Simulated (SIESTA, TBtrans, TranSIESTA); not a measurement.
# C6 chain between two Fe chains: electron transport, part 3 of 5

Aim: how much does the transmission of C6 chain between two Fe chains hang on the level of theory, and what does each level cost? The current runs along the third cell vector; the first and last atoms are layers of the leads.

SIESTA 5.4.2, TranSIESTA 5.4.2 and TBtrans 5.4.2; PBE, numerical atomic orbitals (DZP), PseudoDojo norm-conserving files converted to PSML; other levels are named step by step (the session's first sound run).

So far. Step 2 (Bulk run of the lead): SIESTA lists orbital radii in bohr. The longest on the lead's atoms, 6.58 bohr, is 3.48 Å, so two such orbitals overlap up to 6.96 Å; the nearest atoms of layers two apart are 11.30 Å apart. The projectors of the pseudopotentials let the Hamiltonian reach a little farther than the overlap. Step 3 (Self-consistent junction, 0 V, case PBE, DZP): The open region is not held to a fixed charge; it ends 0.0069 electron under neutrality, which is small.

### Step 4. Transmission at zero bias, case PBE, DZP

This step: PBE, numerical atomic orbitals (DZP), PseudoDojo norm-conserving files converted to PSML; open system by non-equilibrium Green functions (TBtrans 5.4.2).

With the Hamiltonian fixed, the transmission follows on an energy grid along the real axis; no further self-consistency is needed.

TBT.fdf reads:

```
TS.Voltage 0 eV
%block TBT.k
  1 0 0 0.0
  0 1 0 0.0
  0 0 1 0.0
%endblock TBT.k
%block TBT.Contour.line
  from -2.0125 eV to 2.0125 eV
  delta 0.025 eV
  method mid-rule
%endblock TBT.Contour.line
TBT.T.Bulk true
TBT.DOS.Gf true
TBT.T.Eig 3
TBT.Elecs.Eta 0.0001 eV
TBT.DOS.A true
TBT.Current.Orb true
%include DEV.fdf
```

Started as:

```sh
$ OMP_NUM_THREADS=1 mpirun -n 4 tbtrans TBT.fdf > dzp.tbt0.out
```

What it wrote:

```text
[set-up: chosen lines alone; mixer, timer, moment and ruler lines and repeats of a warning are left out throughout]
                           *  WELCOME TO TBtrans  *
reinit: Reading from file TBT.fdf
reinit: System Label: DEV
tbt: Number of transport k-points = 1
tbt: Electronic temperature (reference)             =  300.0000 K
tbt: No applied bias
tbt:           >> Electrodes <<
tbt: >> Left
tbt:   Chemical shift                               =    0.000000 eV
tbt:   Electronic temperature                       =  300.000000 K
tbt:   Electrode self-energy imaginary Eta          =  0.1000E-03 eV
tbt: >> Right
tbt:   Chemical shift                               =    0.000000 eV
tbt:   Electronic temperature                       =  300.000000 K
tbt:   Electrode self-energy imaginary Eta          =  0.1000E-03 eV
ts:              >> TBtrans contour <<
 Left principal cell is perfect!
 Right principal cell is perfect!
Region (10): [A]-device
  [ 5 -- 14 ]
  [ 1 -- 4 ]
  [ 5 -- 7 ]
  [ 15 -- 18 ]
  [ 12 -- 14 ]
Region (4): [TRI] device region
tbt: [memory] sum of electrode and sparse: 1.302 MB
tbt: Estimated file size of DEV.TBT_UP.nc: 8.387 MB
[...]
Currents (ensure entire Fermi function window):
Left -> Right, V [V] / I [A]:  0.00000     V /  0.00000     A
Left -> Right, V [V] / P [W]:  0.00000     V /  0.00000     W
[...]
tbt: Estimated file size of DEV.TBT_DN.nc: 8.387 MB
[...]
Currents (ensure entire Fermi function window):
Left -> Right, V [V] / I [A]:  0.00000     V /  0.00000     A
Left -> Right, V [V] / P [W]:  0.00000     V /  0.00000     W
```

Wall time 5.5 s (4 MPI ranks of Arm Neoverse V1, shared host); peak memory 0.18 GiB.

Numbers from this step:

```
transmission of spin up   : 1.47e-5
transmission of spin down : 1.509
open channels, spin up    : 0.9998
open channels, spin down  : 3.998
conductance               : 0.7550 G₀
thermopower               : 4.171 μV/K
```

Each spin. The transmission by energy, zero at the Fermi level:

```csv
energy (eV),up,down
-2.0000,1.40,8.1e-6
-1.7500,0.743,6.8e-6
-1.5000,0.306,5.6e-6
-1.2500,9.7e-5,4.4e-6
-1.0000,4.4e-5,1.99
-0.7500,2.8e-5,1.99
-0.5000,2.1e-5,1.92
-0.2500,1.7e-5,1.73
0.0000,1.5e-5,1.51
0.2500,1.3e-5,1.31
0.5000,1.2e-5,1.16
0.7500,1.1e-5,1.03
1.0000,0.0413,0.930
1.2500,0.458,0.879
1.5000,1.09,0.773
1.7500,1.74,0.797
2.0000,2.00,1.14
```

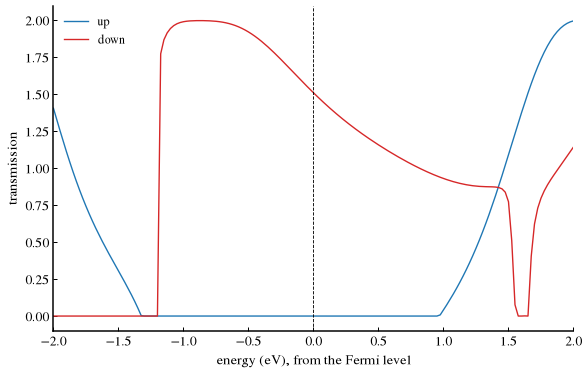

Transmission, plotted against energy.

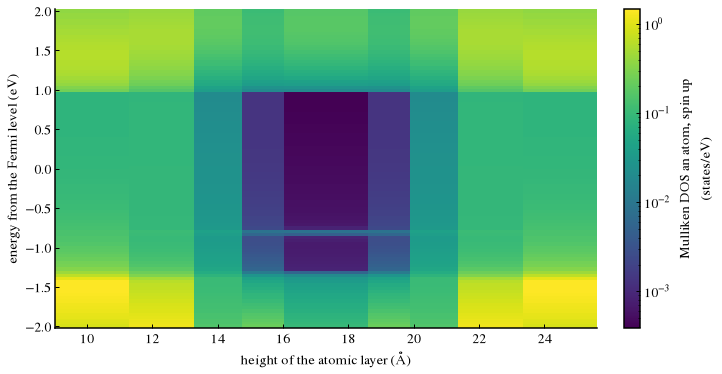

Mulliken DOS an atom, spin up over height of the atomic layer and energy from the Fermi level.

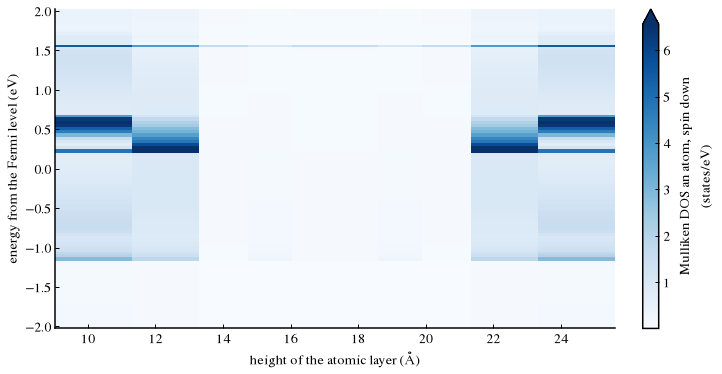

Mulliken DOS an atom, spin down over height of the atomic layer and energy from the Fermi level.

Each spin. The open channels of the lead by energy, zero at the Fermi level:

```csv
energy (eV),up,down
-2.000,4.00,1.000
-1.500,4.00,1.000
-1.000,1.000,3.00
-0.500,1.000,4.00
0.000,1.000,4.00
0.500,1.000,5.99
1.000,3.00,4.00
1.500,3.00,4.00
2.000,3.00,3.00
```

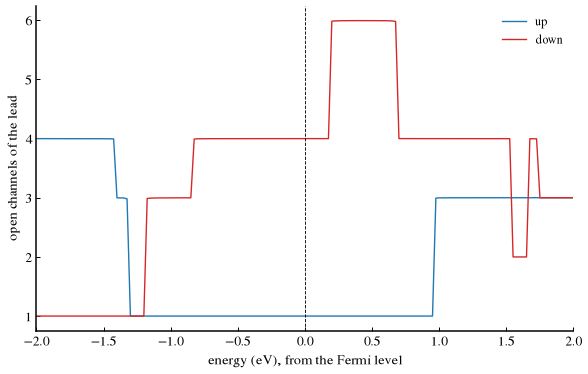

Open channels of the lead, plotted against energy.

The density of states has structure finer than the step of the table below, so its rows give means over 0.25 eV, whole bins alone (the curve runs from -2 to 2 eV). Peaks (eV: height): up 1.650: 2.98; down -1.175: 14.6, 0.200: 50.4, 1.550: 27.2.

Each spin; device region. Density of states against energy, zero at the Fermi level; means over each step; values in states/eV:

```csv
energy (eV),up,down
-1.75,4.87,0.460
-1.50,4.53,0.466
-1.25,1.22,3.30
-1.00,0.645,5.78
-0.75,0.531,5.29
-0.50,0.461,5.26
-0.25,0.430,4.63
0.00,0.411,4.06
0.25,0.399,17.0
0.50,0.390,16.0
0.75,0.383,6.09
1.00,0.960,4.05
1.25,2.22,4.38
1.50,2.84,6.01
1.75,2.90,2.08
```

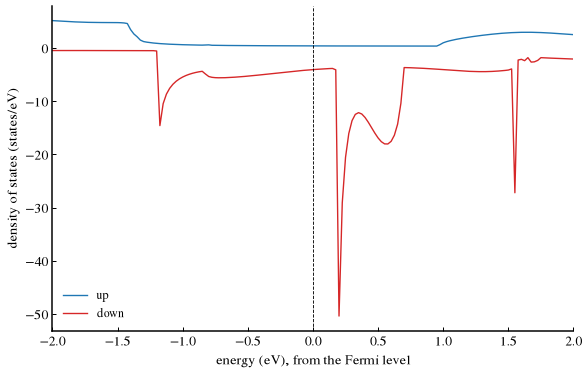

Density of states, plotted against energy. Down spins are drawn negative.

The eigenchannel transmission by energy, zero at the Fermi level:

```csv
energy (eV),channel 1 up,channel 2 up,channel 3 up,channel 1 down,channel 2 down,channel 3 down
-2.000,0.702,0.702,3.0e-4,8.1e-6,2.3e-11,2.3e-11
-1.500,0.153,0.153,2.3e-4,5.6e-6,4.2e-11,4.2e-11
-1.000,4.4e-5,1.2e-9,1.2e-9,0.995,0.995,3.0e-6
-0.500,2.1e-5,4.4e-11,4.4e-11,0.960,0.960,3.1e-5
0.000,1.5e-5,6.5e-12,6.5e-12,0.755,0.755,3.5e-5
0.500,1.2e-5,2.1e-11,2.1e-11,0.579,0.579,4.3e-5
1.000,0.0206,0.0206,1.0e-5,0.465,0.465,6.8e-5
1.500,0.545,0.545,8.7e-6,0.386,0.386,5.0e-5
2.000,0.998,0.998,7.0e-6,0.572,0.572,1.6e-5
```

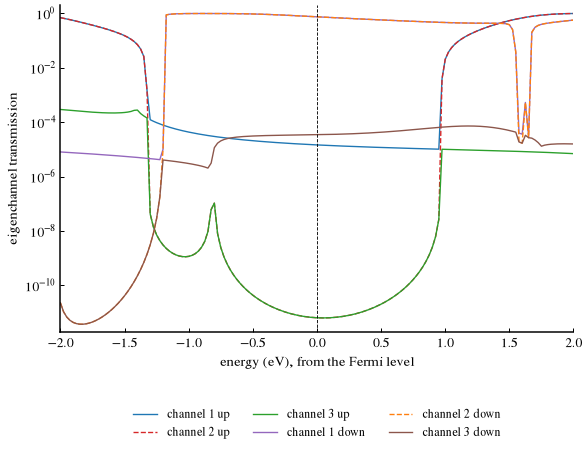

Eigenchannel transmission against energy.

The conductance is 0.755 G0. The largest eigenchannels at the Fermi level pass 0.75 and 0.75. By hand: With G0 = 2e²/h = 77.48 µS, G = 0.755 × 77.48 µS = 58.5 µS, a resistance of 17.1 kΩ. Mott's formula S = −(π²k²T/3e) d ln T/dE has the factor 7.33 µV/K × eV at 300 K; T(−0.05 eV) = 1.553 and T(+0.05 eV) = 1.467 give a slope of -0.571 per eV and S ≈ 4.18 µV/K, against 4.17 from the full integral. The shot noise follows from the channels: F = ΣT(1 − T)/ΣT = 0.370 / 1.51 = 0.25.

### Step 5. The junction at zero bias, case basis SZ

This step: PBE, numerical atomic orbitals (SZ), PseudoDojo norm-conserving files converted to PSML; open system by non-equilibrium Green functions (TranSIESTA 5.4.2).

Changed here: basis SZ. A smaller basis is cheaper as a rule and a larger one more complete; the conductance shows what that is worth. The electrode was run again at this level first.

DEV.fdf reads:

```
SystemLabel DEV
NumberOfAtoms 18
NumberOfSpecies 2
%block ChemicalSpeciesLabel
  1 26 Fe
  2 6 C
%endblock ChemicalSpeciesLabel
LatticeConstant 1.0 Ang
%block LatticeVectors
  9.000000 0.000000 0.000000
  0.000000 9.000000 0.000000
  0.000000 0.000000 34.640400
%endblock LatticeVectors
AtomicCoordinatesFormat Ang
%block AtomicCoordinatesAndAtomicSpecies
  4.500000 4.500000 1.130000 1
  4.500000 4.500000 3.390000 1
  4.500000 4.500000 5.650000 1
  4.500000 4.500000 7.910000 1
  4.500000 4.500000 10.170000 1
  4.500000 4.500000 12.430000 1
  4.500000 4.500000 14.135200 2
  4.500000 4.500000 15.365200 2
  4.500000 4.500000 16.705200 2
  4.500000 4.500000 17.935200 2
  4.500000 4.500000 19.275200 2
  4.500000 4.500000 20.505200 2
  4.500000 4.500000 22.210400 1
  4.500000 4.500000 24.470400 1
  4.500000 4.500000 26.730400 1
  4.500000 4.500000 28.990400 1
  4.500000 4.500000 31.250400 1
  4.500000 4.500000 33.510400 1
%endblock AtomicCoordinatesAndAtomicSpecies
%block DM.InitSpin
  1 3.00
  2 3.00
  3 3.00
  4 3.00
  5 3.00
  6 3.00
  13 3.00
  14 3.00
  15 3.00
  16 3.00
  17 3.00
  18 3.00
%endblock DM.InitSpin
XC.Functional GGA
XC.Authors PBE
PAO.BasisSize SZ
PAO.EnergyShift 0.01 Ry
PAO.SplitNorm 0.15
Mesh.Cutoff 300 Ry
ElectronicTemperature 300 K
Spin polarized
MaxSCFIterations 200
SCF.MustConverge true
SCF.DM.Tolerance 0.002
SCF.H.Tolerance 0.03 eV
TS.SCF.DM.Tolerance 0.0001
TS.SCF.H.Tolerance 2.205e-04 Ry
SCF.Mixer.Method Pulay
SCF.Mixer.Weight 0.05
SCF.Mixer.History 10
WriteMullikenPop 1
%block kgrid.MonkhorstPack
  1 0 0 0.0
  0 1 0 0.0
  0 0 5 0.0
%endblock kgrid.MonkhorstPack
%block TS.Elecs
  Left
  Right
%endblock TS.Elecs
%block TS.Elec.Left
  HS ELEC.TSHS
  chemical-potential Left
  semi-inf-direction -A3
  electrode-position 1
  bulk true
  Eta 0.0001 eV
  Out-of-core true
  tbt.Out-of-core false
%endblock TS.Elec.Left
%block TS.Elec.Right
  HS ELEC.TSHS
  chemical-potential Right
  semi-inf-direction +A3
  electrode-position end -1
  bulk true
  Eta 0.0001 eV
  Out-of-core true
  tbt.Out-of-core false
%endblock TS.Elec.Right
%block TS.ChemPots
  Left
  Right
%endblock TS.ChemPots
%block TS.ChemPot.Left
  mu V/2
  contour.eq
    begin
      C-Left
      T-Left
    end
%endblock TS.ChemPot.Left
%block TS.Contour.C-Left
  part circle
  from -110.0 eV + V/2 to -10 kT + V/2
  points 40
  method g-legendre
%endblock TS.Contour.C-Left
%block TS.Contour.T-Left
  part tail
  from prev to inf
  points 10
  method g-fermi
%endblock TS.Contour.T-Left
%block TS.ChemPot.Right
  mu -V/2
  contour.eq
    begin
      C-Right
      T-Right
    end
%endblock TS.ChemPot.Right
%block TS.Contour.C-Right
  part circle
  from -110.0 eV - V/2 to -10 kT - V/2
  points 40
  method g-legendre
%endblock TS.Contour.C-Right
%block TS.Contour.T-Right
  part tail
  from prev to inf
  points 10
  method g-fermi
%endblock TS.Contour.T-Right
TS.Elecs.Neglect.Principal true
TS.Contours.Eq.Pole 2.5 eV
%block TS.Contours.nEq
  neq
%endblock TS.Contours.nEq
%block TS.Contour.nEq.neq
  part line
  from -|V|/2 - 5 kT to |V|/2 + 5 kT
  delta 0.02 eV
  method mid-rule
%endblock TS.Contour.nEq.neq
SaveElectrostaticPotential true
DM.UseSaveDM true
SolutionMethod transiesta
TS.Voltage 0 eV
TS.SCF.dQ.Converge false
TS.Contours.nEq.Eta 0.005 eV
```

Started as:

```sh
$ OMP_NUM_THREADS=1 mpirun -n 4 siesta DEV.fdf > sz.scf0.out
```

What it wrote:

```text
[...]
initatomlists: Number of atoms, orbitals, and projectors:     18   144   264
siesta: k-grid: Number of k-points = 3
ts: Voltage                                         =    0.0000 Volts
Attempting to read DM, EDM from TSDE file... Failed...
Attempting to read DM from file... Failed...
InitMesh: MESH = 96 x 96 x 384 = 3538944
[...]
iscf     Eharris(eV)        E_KS(eV)     FreeEng(eV)     dDmax    Ef(eV) dHmax(eV)
[...]
ts-scf:   25   -53305.755953   -53305.756896   -53305.756896  0.000466  2.456384  0.005141
[...]
ts-q:    88.353    63.921    -0.086    63.921    -0.086 -0.186E-01  0.419E+02
ts-scf:   28   -53305.757768   -53305.757050   -53305.757050  0.000077  2.456384  0.000741
[...]
SCF Convergence by DM+H criterion
max |DM_out - DM_in|         :     0.0000766364
max |H_out - H_in|      (eV) :     0.0007409790
     Q(TS) - Q(dev)          :    -0.0185955427
SCF cycle converged after 28 iterations
Total charge                  [Q]  :    128.91945     87.06195    215.98140
Excess charge                [dQ]  : -1.85955E-02
siesta:         Total =  -41782.283102
siesta:         Fermi =       2.456384
dhscf: Vacuum level (max, mean) =    6.753088    2.215087 eV
Job completed
```

Run time: 86 s. Hardware: 4 MPI ranks; peak memory 1.2 GiB.

Mulliken moment by atom:

```csv
atom,Mulliken moment (μB)
Fe1,3.55
Fe2,3.46
Fe3,3.49
Fe4,3.63
Fe5,3.61
Fe6,3.25
C7,-0.13
C8,0.08
C9,-0.02
C10,-0.02
C11,0.08
C12,-0.13
Fe13,3.25
Fe14,3.61
Fe15,3.63
Fe16,3.49
Fe17,3.46
Fe18,3.55
```

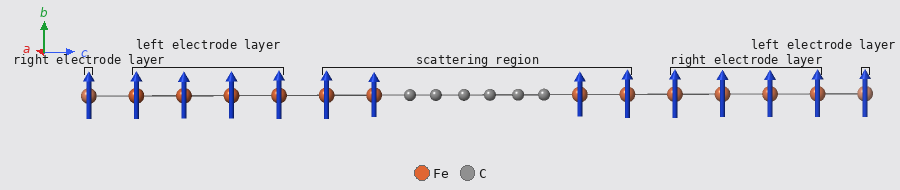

Mulliken moment as arrows, the longest 3.63 μB. Up and down stand for the sign. Arrows give size and sign along the axis of quantisation, drawn up and down the page. Some periodic images of atoms are drawn too.

The open region is not held to a fixed charge; it ends 0.019 electron under neutrality, which is small. The largest force on an atom between the electrode layers and over 3 Å from them is 7.5 eV/Å, so this geometry lies far from its minimum at this level.

### Step 6. T(E) at 0 V, case basis SZ

This step: PBE, numerical atomic orbitals (SZ), PseudoDojo norm-conserving files converted to PSML; open system by non-equilibrium Green functions (TBtrans 5.4.2).

TBT.fdf is that of step 4.

Started as:

```sh
$ OMP_NUM_THREADS=1 mpirun -n 4 tbtrans TBT.fdf > sz.tbt0.out
```

What it wrote:

```text
[set-up: chosen lines alone; mixer, timer, moment and ruler lines and repeats of a warning are left out throughout]
                           *  WELCOME TO TBtrans  *
reinit: Reading from file TBT.fdf
reinit: System Label: DEV
tbt: Number of transport k-points = 1
tbt: Electronic temperature (reference)             =  300.0000 K
tbt: No applied bias
tbt:           >> Electrodes <<
tbt: >> Left
tbt:   Chemical shift                               =    0.000000 eV
tbt:   Electronic temperature                       =  300.000000 K
[...]
Left principal cell is perfect!
 Right principal cell is perfect!
Region (10): [A]-device
  [ 5 -- 14 ]
  [ 1 -- 4 ]
  [ 5 -- 7 ]
  [ 15 -- 18 ]
  [ 12 -- 14 ]
Region (4): [TRI] device region
tbt: [memory] sum of electrode and sparse: 286.086 kB
tbt: Estimated file size of DEV.TBT_UP.nc: 1.431 MB
[...]
Currents (ensure entire Fermi function window):
Left -> Right, V [V] / I [A]:  0.00000     V /  0.00000     A
Left -> Right, V [V] / P [W]:  0.00000     V /  0.00000     W
[...]
tbt: Estimated file size of DEV.TBT_DN.nc: 1.431 MB
[...]
Currents (ensure entire Fermi function window):
Left -> Right, V [V] / I [A]:  0.00000     V /  0.00000     A
Left -> Right, V [V] / P [W]:  0.00000     V /  0.00000     W
```

Run time: 1.4 s. Hardware: 4 MPI ranks; peak memory 0.19 GiB.

Each spin. The transmission by energy, zero at the Fermi level:

```csv
energy (eV),up,down
-2.0000,1.12,2.8e-7
-1.7500,0.567,2.2e-7
-1.5000,0.130,1.5e-7
-1.2500,2.1e-6,1.9e-7
-1.0000,2.2e-6,1.84
-0.7500,2.3e-6,1.92
-0.5000,2.5e-6,1.99
-0.2500,2.8e-6,1.97
0.0000,3.0e-6,1.84
0.2500,3.3e-6,1.61
0.5000,3.7e-6,1.35
0.7500,4.1e-6,1.06
1.0000,4.6e-6,0.788
1.2500,5.3e-6,0.534
1.5000,6.0e-6,0.302
1.7500,6.9e-6,0.0629
2.0000,8.0e-6,8.3e-6
```

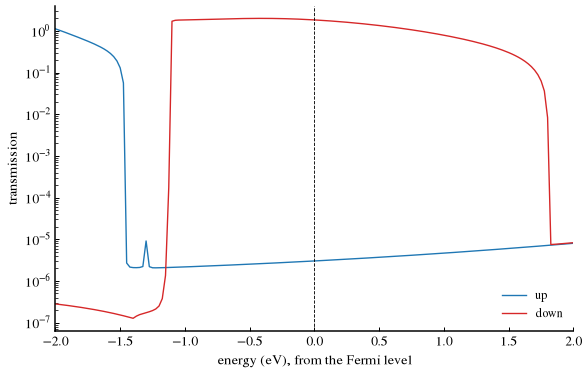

Transmission, plotted against energy.

The conductance is 0.918 G0, 22 % over that of the case PBE, DZP.

### Step 7. The junction at zero bias, case functional LDA

This step: LDA, numerical atomic orbitals (DZP), PseudoDojo norm-conserving files converted to PSML; open system by non-equilibrium Green functions (TranSIESTA 5.4.2).

Changed here: functional LDA. The functional moves the levels of the channel against the Fermi level. The electrode was run again at this level first.

Changes to DEV.fdf since step 5:

```diff
@@ -48,5 +48,5 @@
 %endblock DM.InitSpin
-XC.Functional GGA
-XC.Authors PBE
-PAO.BasisSize SZ
+XC.Functional LDA
+XC.Authors PW92
+PAO.BasisSize DZP
 PAO.EnergyShift 0.01 Ry
```

Started as:

```sh
$ OMP_NUM_THREADS=1 mpirun -n 4 siesta DEV.fdf > lda.scf0.out
```

What it wrote:

```text
[...]
initatomlists: Number of atoms, orbitals, and projectors:     18   306   264
siesta: k-grid: Number of k-points = 3
ts: Voltage                                         =    0.0000 Volts
Attempting to read DM, EDM from TSDE file... Failed...
Attempting to read DM from file... Failed...
InitMesh: MESH = 96 x 96 x 384 = 3538944
[...]
iscf     Eharris(eV)        E_KS(eV)     FreeEng(eV)     dDmax    Ef(eV) dHmax(eV)
[...]
ts-scf:   13   -52793.488255   -52793.458130   -52793.458130  0.001376 -3.301477  0.009172
[...]
ts-q:    87.549    63.369     0.543    63.369     0.543  0.105E-02  0.405E+02
ts-scf:   16   -52793.457525   -52793.458477   -52793.458477  0.000022 -3.301477  0.001085
[...]
SCF Convergence by DM+H criterion
max |DM_out - DM_in|         :     0.0000218192
max |H_out - H_in|      (eV) :     0.0010847586
     Q(TS) - Q(dev)          :     0.0010480578
SCF cycle converged after 16 iterations
Total charge                  [Q]  :    128.24370     87.75735    216.00105
Excess charge                [dQ]  :  1.04806E-03
siesta:         Total =  -41797.332766
siesta:         Fermi =      -3.301477
dhscf: Vacuum level (max, mean) =    1.505148    0.444142 eV
Job completed
```

Elapsed: 37 s, on 4 MPI ranks; peak memory 1.2 GiB.

Mulliken moment by atom:

```csv
atom,Mulliken moment (μB)
Fe1,3.33
Fe2,3.33
Fe3,3.34
Fe4,3.34
Fe5,3.42
Fe6,3.33
C7,0.00
C8,0.10
C9,0.04
C10,0.04
C11,0.10
C12,0.00
Fe13,3.33
Fe14,3.42
Fe15,3.34
Fe16,3.34
Fe17,3.33
Fe18,3.33
```

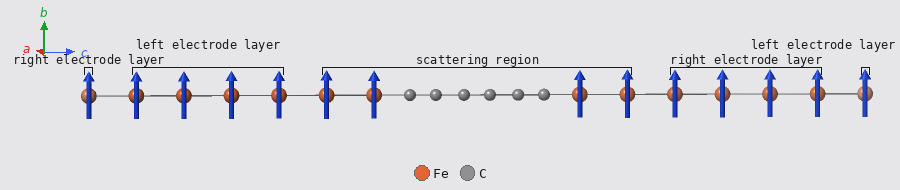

Mulliken moment as arrows, the longest 3.42 μB. Up and down stand for the sign. Arrows give size and sign along the axis of quantisation, drawn up and down the page. Some periodic images of atoms are drawn too.

The open region is not held to a fixed charge; it ends 0.0010 electron over neutrality, which is small. The largest force on an atom between the electrode layers and over 3 Å from them is 4.2 eV/Å, so this geometry lies far from its minimum at this level.

### Step 8. Transmission at zero bias, case functional LDA

This step: LDA, numerical atomic orbitals (DZP), PseudoDojo norm-conserving files converted to PSML; open system by non-equilibrium Green functions (TBtrans 5.4.2).

TBT.fdf is that of step 6.

Started as:

```sh
$ OMP_NUM_THREADS=1 mpirun -n 4 tbtrans TBT.fdf > lda.tbt0.out
```

What it wrote:

```text
[set-up: chosen lines alone; mixer, timer, moment and ruler lines and repeats of a warning are left out throughout]
                           *  WELCOME TO TBtrans  *
reinit: Reading from file TBT.fdf
reinit: System Label: DEV
tbt: Number of transport k-points = 1
tbt: Electronic temperature (reference)             =  300.0000 K
tbt: No applied bias
tbt:           >> Electrodes <<
tbt: >> Left
tbt:   Chemical shift                               =    0.000000 eV
tbt:   Electronic temperature                       =  300.000000 K
[...]
Left principal cell is perfect!
 Right principal cell is perfect!
Region (10): [A]-device
  [ 5 -- 14 ]
  [ 1 -- 4 ]
  [ 5 -- 7 ]
  [ 15 -- 18 ]
  [ 12 -- 14 ]
Region (4): [TRI] device region
tbt: [memory] sum of electrode and sparse: 1.302 MB
tbt: Estimated file size of DEV.TBT_UP.nc: 8.387 MB
[...]
Currents (ensure entire Fermi function window):
Left -> Right, V [V] / I [A]:  0.00000     V /  0.00000     A
Left -> Right, V [V] / P [W]:  0.00000     V /  0.00000     W
[...]
tbt: Estimated file size of DEV.TBT_DN.nc: 8.387 MB
[...]
Currents (ensure entire Fermi function window):
Left -> Right, V [V] / I [A]:  0.00000     V /  0.00000     A
Left -> Right, V [V] / P [W]:  0.00000     V /  0.00000     W
```

It took 5.2 s on 4 MPI ranks; peak memory 0.2 GiB.

Each spin. Transmission against energy, zero at the Fermi level:

```csv
energy (eV),up,down
-2.000,1.74,4.9e-6
-1.500,0.768,3.3e-6
-1.000,6.9e-5,1.85
-0.500,1.6e-5,1.91
0.000,9.6e-6,1.73
0.500,7.3e-6,1.35
1.000,6.0e-6,1.03
1.500,0.926,0.968
2.000,1.99,1.11
```

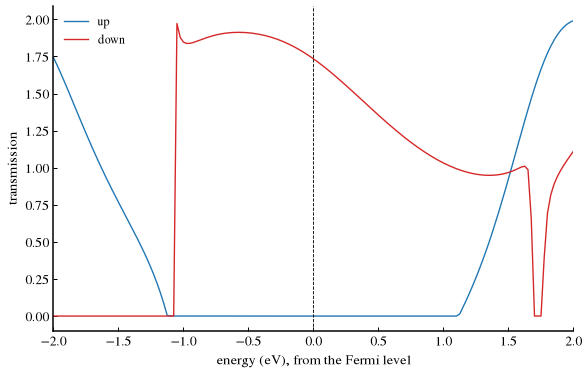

Transmission against energy.

The conductance is 0.866 G0, 15 % over that of the case PBE, DZP.

(Continued in part 4 of 5.)

[Logs are printed without paths, hosts, clocks, repeated set-up lines and the standing remarks that a program may print on its own settings, such as how far it seeks lower states.]

[Hosts, paths, dates, database ids (printed as entryN), source tags and the programs' standing remarks are cut or masked in the printed files.]

[The hand estimate by Mott's formula is printed only where it lies within 25 % of the full integral.]
